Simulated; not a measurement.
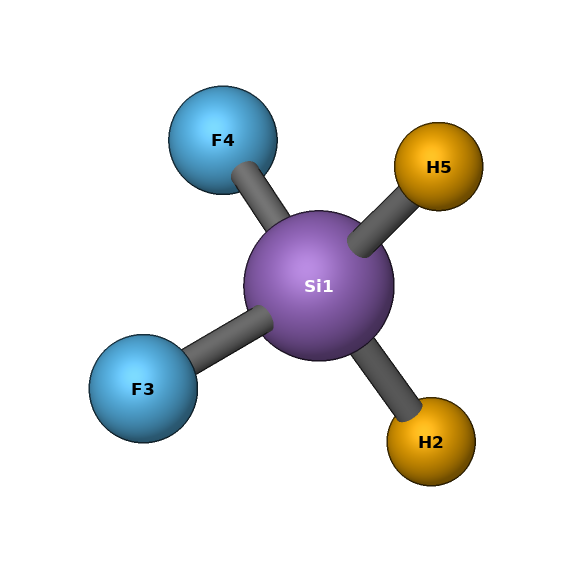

The questions are on Mulliken charges. The geometry was computed by an optimisation with PBE0-D4/def2-TZVP. Level of theory: RKS PBE0-D4/def2-TZVP.

Give the Mulliken charges atom by atom.

| atom | value (e) |
| --- | --- |
| Si1 | 0.66 |
| H2 | −0.03 |
| F3 | −0.30 |
| F4 | −0.30 |
| H5 | −0.03 |

Mulliken values depend strongly on the basis set and can even reverse the polarity of a bond.

Run time: the PBE0-D4/def2-TZVP vibrational analysis behind this (5 atoms in its input) took 4.3 s (wall time) on 4 threads of AMD EPYC 9R45. The host was shared, and the program was a development build.
